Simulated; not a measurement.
A series of calculations on SiH4O and related structures

### Relaxation

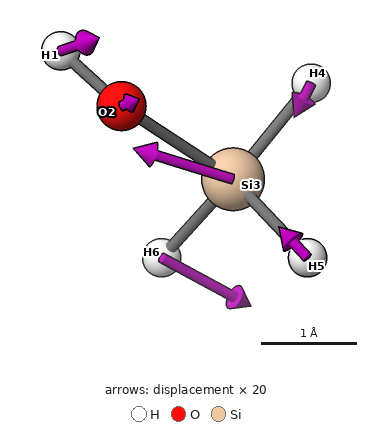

A relaxation of SiH4O. The starting structure is drawn; purple arrows show the displacements, 20 times their true length. The two geometries are superimposed by the best rigid fit.

Style: ball-and-stick. Shown from a free direction.

Theory: RKS PBE0-D4/def2-TZVP.

Input
```yaml
crystal:
  periodic: [false, false, false]
  atoms:
    - {symbol: H, position_ang: [0.802212, -0.883963, 0.666058]}
    - {symbol: O, position_ang: [0.627776, 0.019459, 0.357483]}
    - {symbol: Si, position_ang: [1.186518, 0.456755, -1.189080]}
    - {symbol: H, position_ang: [0.576291, -0.419419, -2.211322]}
    - {symbol: H, position_ang: [0.807972, 1.871292, -1.352090]}
    - {symbol: H, position_ang: [2.657031, 0.276566, -1.154685]}
basis:
  gaussian: {orbitals: def2-TZVP}
hamiltonian: {xc: pbe0, dispersion: d4}
relax: {f_tol: 0.005, max_steps: 200}
```

Command:
```bash
dft run in.yaml --threads 3 --pin off --events-out ev --progress --plain --max-ram 6092MiB
```

Describe the change and its energy.

Answer. The largest move after the best rigid fit is that of H6, 0.062 Å. Largest moves by element: H 0.062 Å, Si 0.058 Å, O 0.012 Å. Among the contacts that change: O2–Si3 1.702 → 1.648 Å, H1–O2 0.970 → 0.958 Å, Si3–H4 1.478 → 1.489 Å, Si3–H5 1.473 → 1.480 Å. Bond angles that change, for instance: O2–Si3–H6 105.9° → 111.7°, H4–Si3–H5 112.7° → 109.9°, H4–Si3–H6 110.7° → 107.9°. After 5 geometry steps the energy has fallen by 7.12 kJ/mol. Largest force component: 1.9 eV/Å at the start, 0.0018 eV/Å at the end.

### Relaxation

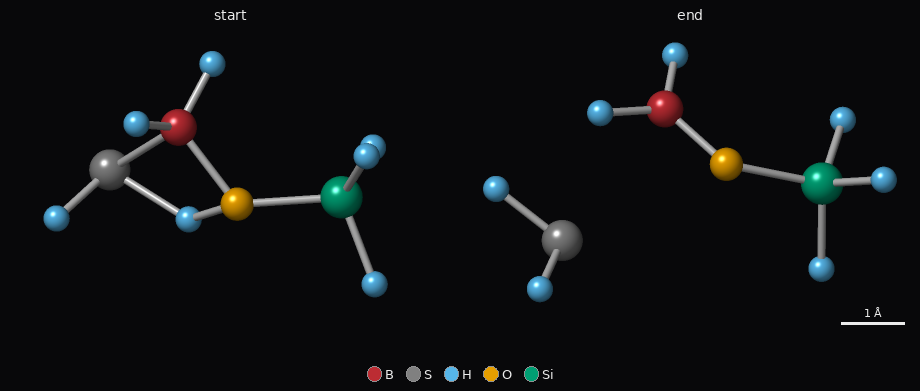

The structure of BSiH7SO before (left) and after (right) a relaxation, at one scale.

Style: ball-and-stick. Shown at a tilt.

Method: RHF/cc-pVDZ.

Input file:
```yaml
crystal:
  periodic: [false, false, false]
  atoms:
    - {symbol: B, position_ang: [-1.058429, 0.258484, 0.456034]}
    - {symbol: S, position_ang: [-1.256603, -1.602125, 1.212953]}
    - {symbol: H, position_ang: [-1.335856, 1.081630, 1.279761]}
    - {symbol: H, position_ang: [-1.665770, 0.267887, -0.583281]}
    - {symbol: H, position_ang: [0.127998, -1.093798, 0.699685]}
    - {symbol: O, position_ang: [0.457219, 0.090215, 0.254187]}
    - {symbol: Si, position_ang: [1.247877, 0.490153, -1.154189]}
    - {symbol: H, position_ang: [-0.968774, -1.303794, 2.491187]}
    - {symbol: H, position_ang: [0.706800, -0.298070, -2.290925]}
    - {symbol: H, position_ang: [1.064384, 1.938255, -1.414903]}
    - {symbol: H, position_ang: [2.681056, 0.171164, -0.950509]}
basis:
  gaussian: {orbitals: cc-pVDZ}
hamiltonian: {xc: hf}
relax: {f_tol: 0.01, max_steps: 60, escape_saddle: false}
```

Launched with:
```bash
dft run in.yaml --threads 3 --pin off --events-out ev --progress --plain --max-ram 6092MiB
```

> Describe what moved and what it gained.

The largest move after the best rigid fit is that of H5, 2.05 Å. By element the largest moves are H 2.05 Å, S 1.24 Å, O 1.15 Å, B 0.73 Å, Si 0.42 Å. Among the contacts that change: H5–O6 1.307 → 4.016 Å, B1–S2 2.018 → 3.705 Å, S2–O6 2.592 → 4.068 Å, S2–H5 1.562 → 1.339 Å. Bonds break: B1–S2 (2.02 → 3.70 Å). Among the angles between lasting bonds that change: B1–O6–Si7 123.6° → 134.0°, H4–B1–O6 112.6° → 120.7°, H3–B1–O6 113.2° → 118.3°. Among other motions, groups turn about O6–Si7 by about 65°. After 43 accepted moves (51 points after the start) the energy has fallen by 40.3 kcal/mol. The largest force component goes from 0.76 to 0.0038 eV/Å. The line search rejected the trial steps at points 13, 16, 30, 32, 33, 41, 42, 50 of the run, counted from 0. The forces were under the threshold at step 43 (counted from 0), but the run went on from there. The run took roughly 2.9 core-minutes on a shared host.

### Reaction

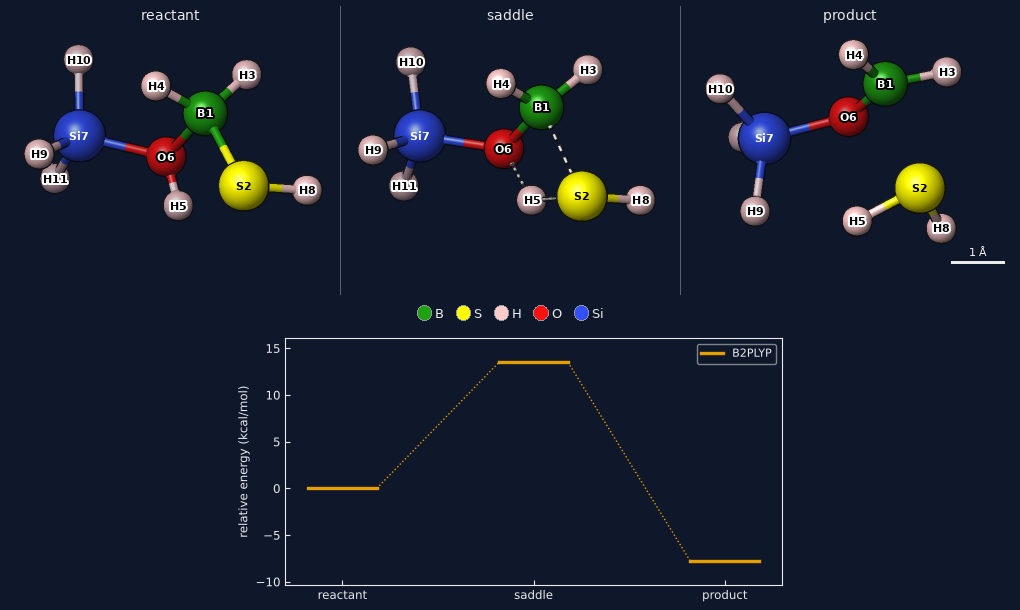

A reaction step of BSiH$_{7}$SO, with its energy diagram. The picture is a ball-and-stick view, seen from a free direction. Dashed sticks mark bonds that form or break.

Stationary points at PBE0-D4/def2-TZVP, single-point energies with B2PLYP (def2-TZVPP where no basis is named). The energies are electronic, without zero-point or thermal terms, and both ends are the minima reached downhill from the saddle, with any fragments still in contact.

Describe the step and its energetics.

Answer. Counted by bonded pieces, the reactant holds SiBH₇SO and the product holds H₂S + SiBH₅O. From the reactant over the saddle to the product, a bond forms: S2–H5 (2.50 → 1.56 → 1.34 Å). Bonds break: B1–S2 (1.87 → 2.02 → 2.60 Å), H5–O6 (0.97 → 1.31 → 3.30 Å). Bonds that stay but change much: B1–O6 (1.69 → 1.54 → 1.37 Å). The saddle has one imaginary mode, 1169i cm⁻¹. With B2PLYP the barrier is 13.5 kcal/mol from the reactant and 21.3 kcal/mol from the product, and the product lies 7.8 kcal/mol below the reactant.

### Reaction

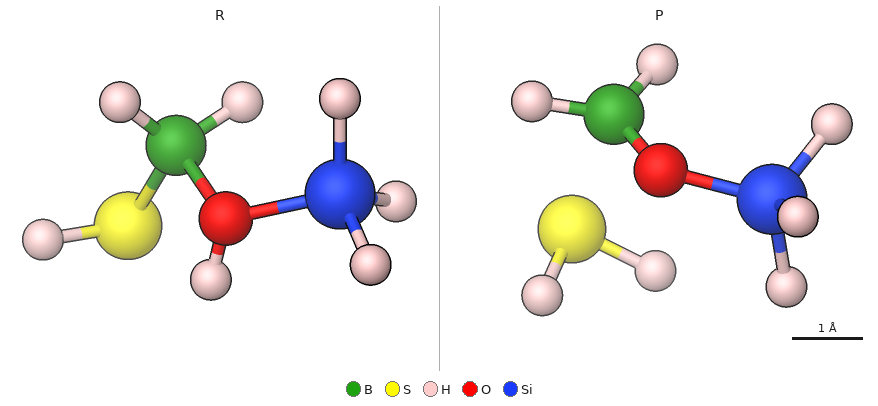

Reactant (R) and product (P) of one elementary step of BSiH7SO. Style: ball-and-stick. Shown at a tilt.

Stationary points at PBE0-D4/def2-TZVP, single-point energies with CCSD(T)/CBS, B2PLYP, r2SCAN-D4 (def2-TZVPP where no basis is named). The energies are electronic, without zero-point or thermal terms, and both ends are the minima reached downhill from the saddle, with any fragments still in contact. CCSD(T)/CBS stands for a frozen-core estimate: MP2 correlation extrapolated from def2-TZVPP and def2-QZVPP, CCSD(T) minus MP2 from the smaller set.

Q: Predict the saddle point between them and the barrier.

A: Counted by bonded pieces, R holds SiBH₇SO and P holds H₂S + SiBH₅O. From R over the saddle to P, a bond forms: H–S (2.50 → 1.56 → 1.34 Å). Bonds break: B–S (1.87 → 2.02 → 2.60 Å), H–O (0.97 → 1.31 → 3.30 Å). Bonds that stay but change much: B–O (1.69 → 1.54 → 1.37 Å). The saddle has one imaginary mode, 1169i cm⁻¹. With CCSD(T)/CBS the barrier is 0.64 eV from R and 0.90 eV from P, and P lies 0.26 eV below R.

| level | barrier from R (eV) | barrier from P (eV) | P less R (eV) |
| --- | --- | --- | --- |
| CCSD(T)/CBS | 0.64 | 0.90 | −0.26 |
| B2PLYP | 0.59 | 0.92 | −0.34 |
| r2SCAN-D4 | 0.48 | 0.73 | −0.25 |

Against CCSD(T)/CBS, B2PLYP comes closest on the barrier from R (−0.05 eV) and r2SCAN-D4 misses most (−0.16 eV).

The saddle point in the same view, with dashed sticks for the bonds that form or break:

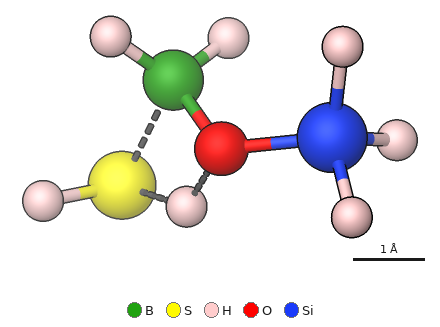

### Path

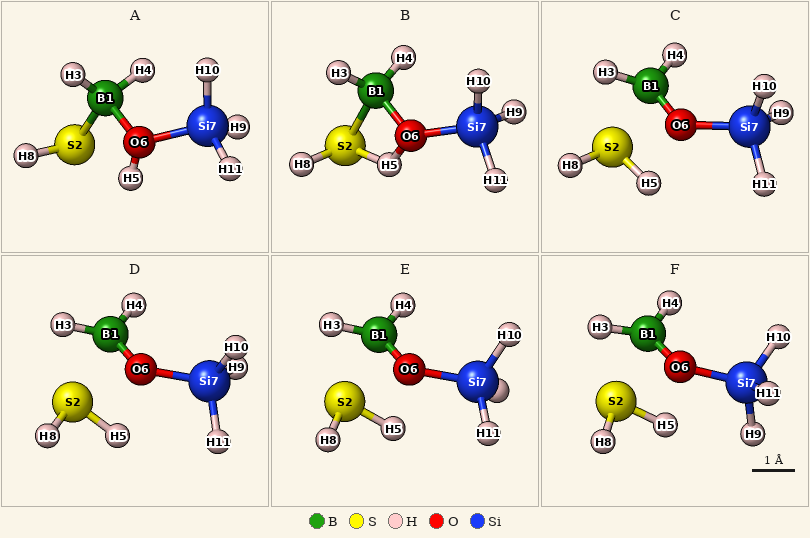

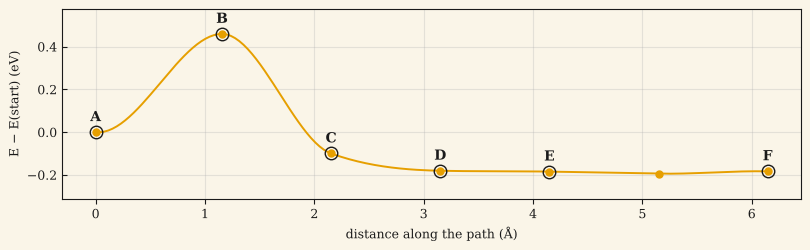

A nudged-elastic-band calculation for BSiH7SO. Images are numbered from 0 (start) to 6 (end). Frames A to F are images 0, 1, 2, 3, 4, 6. A ball-and-stick model, seen at a tilt.

Computed with an electronic-structure code, RKS PBE0-D4/def2-SVP. Settings: 5 movable images; climbing image.

**Read off the barrier and say what moves.**

Breaking: B1–S2 (1.87 → 2.03 at the top → 2.60 Å), H5–O6 (0.97 → 1.31 at the top → 3.30 Å). Forming: S2–H5 (2.50 → 1.56 at the top → 1.34 Å). Forward barrier 0.46 eV, backward barrier 0.64 eV, with image 1 at the top; the reaction energy is −0.18 eV. Image 5 lies below both ends, at −0.19 eV, so an end isn't at the bottom of its valley. The band converged in 23 iterations. The largest component of the band force went from 3.9 to 0.029 eV/Å. The climbing image converged on the top of the path. The largest force component is 0.47 eV/Å at the start and 0.58 eV/Å at the end; unless such forces sit on atoms held in place, that end is no minimum, and the barrier measured from it can be far off.

The run took of the order of 11 core-minutes on a shared host.

Hardware for the timed runs behind this: 3 threads of Intel Xeon at 2.3 GHz. The machines were shared, and the program was a development build.
